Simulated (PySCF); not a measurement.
## Electronic structure of C3H7GeNO in real space

```
atom    x (Å)    y (Å)    z (Å)
   C  -1.0527   2.6021   0.5641
   C  -0.9435   1.4698   0.1746
  Ge  -0.6816  -0.3313  -0.4193
   N  -1.7612  -1.4472   0.4911
   O   0.8944  -0.9178   0.0963
   C   2.1305  -0.2916  -0.1483
   H  -1.1709   3.5923   0.9040
   H  -0.7701  -0.3419  -1.9407
   H  -1.3486  -2.3430   0.7081
   H  -2.7062  -1.5796   0.1646
   H   2.1245   0.7546   0.1686
   H   2.3969  -0.3331  -1.2079
   H   2.8839  -0.8328   0.4271
```

Geometry: GFN2-xTB.

Method: CAM-B3LYP/def2-SVPD, SCF density, gas phase in PySCF 2.14.0.

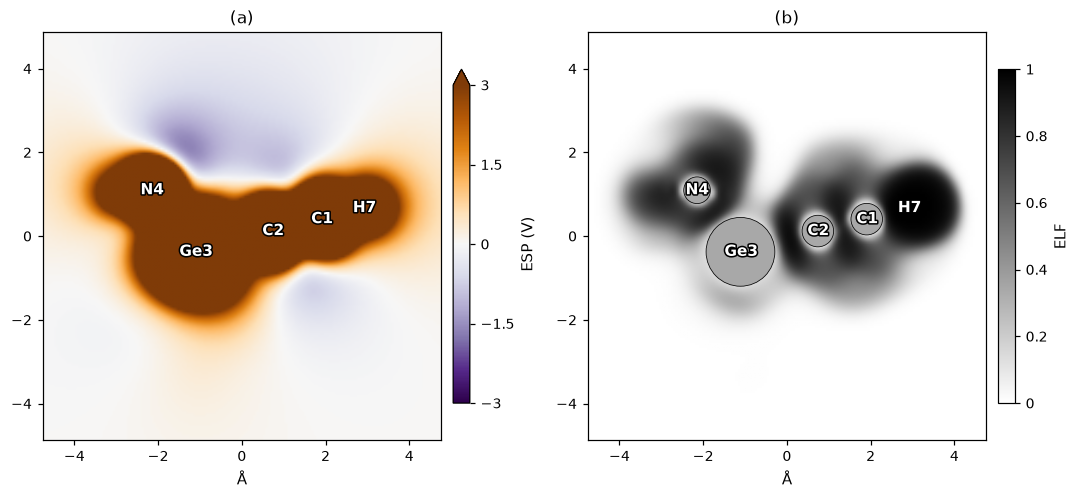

Figure 1. (a) molecular electrostatic potential; (b) ELF on the plane of atoms C2, Ge3 and N4. Grey discs cover the atomic cores in the ELF map.

Q: Interpret the plot.

A: The plane passes through C, Ge, N and H nuclei. C–C (1.20 Å): the ELF peaks at about 0.85 between the atoms; a multiple bond. Ge–N (1.80 Å): the ELF peaks at about 0.90 in the valence shell of N, 0.7 Å from its nucleus, and is about 0.50 at the midpoint. C–Ge (1.91 Å): the ELF peaks at about 0.95 in the valence shell of C, 0.7 Å from its nucleus, and is about 0.65 at the midpoint. C–H (1.05 Å): the ELF climbs to about 1 towards the hydrogen, as it does in any bond to H: a covalent bond by its length. The ELF also peaks beside N4, away from the bonds: lone-pair regions. In this plane, outside the dense part of the molecule, the potential is most negative (−1.6 V) near N4.

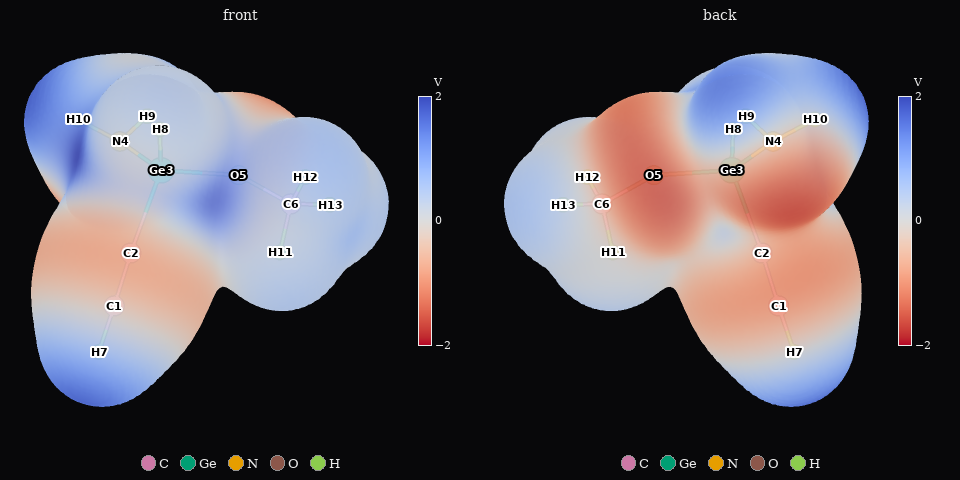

Figure 2. The molecular electrostatic potential painted on the density surface at 0.002 e/bohr³, seen from the front and from behind; the colour scale runs from red (negative) to blue (positive).

Q: Which sites attract a positive test charge, and which a negative one?

A: A positive charge is drawn to the negative regions and a negative charge to the positive ones. The most negative region (about −1.6 V) lies over N4, the most positive (about +1.7 V) over Ge3 and H10. N4 is a likely acceptor of a hydrogen bond.

Q: How polar is the molecule by this calculation?

A: Its dipole moment is 1.13 D.

Time and hardware: the TDDFT CAM-B3LYP/def2-SVPD run behind this (13 atoms in its input) took 70 s of wall time on one thread of Arm Neoverse N1, with a peak memory of 0.91 GiB. The host was shared, so the time is rough.
